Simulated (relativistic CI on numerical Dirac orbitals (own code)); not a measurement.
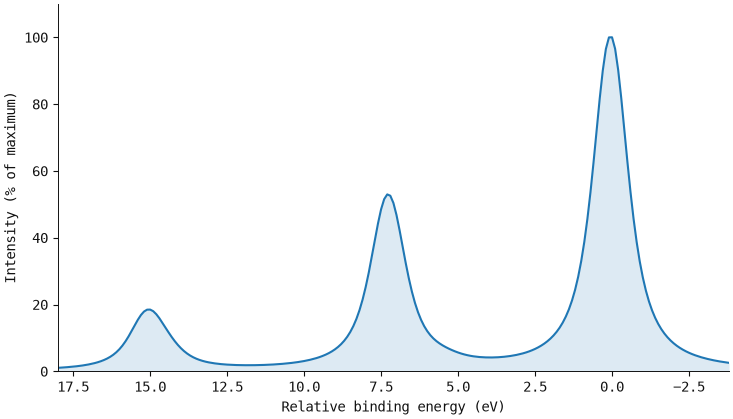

1s photoemission of nominal Cu³⁺ (d⁸) with U_dd = 7.3, U_pd = 8.8, 10Dq = 0.3 (ligand 0.7), V(eg) = 2.8, V(t2g) = −1.18 eV, final-state hopping scaled by 1. Charge-transfer multiplet model of a cubic metal–ligand cluster, up to 2 ligand holes (L), atomic integrals computed for Dirac–Coulomb–Breit ions and scaled by 0.9, 20 K, Voigt broadening (Lorentzian 1.1 eV, Gaussian 0.6 eV). Energies are counted from the highest peak in the lower part of the range.

Question: Estimate the charge-transfer energy Δ and the make-up of the ground state.

Answer: Δ = −0.2 eV, below U_dd, on the charge-transfer side of the Zaanen–Sawatzky–Allen scheme. The ground state is 46 % d⁸, 48 % d⁹L and 5 % d¹⁰L², with 8.59 d electrons and S = 1.00. The main maxima lie at 0.0 eV (100), 7.3 eV (53) and 15.0 eV (18), heights in % of the largest.
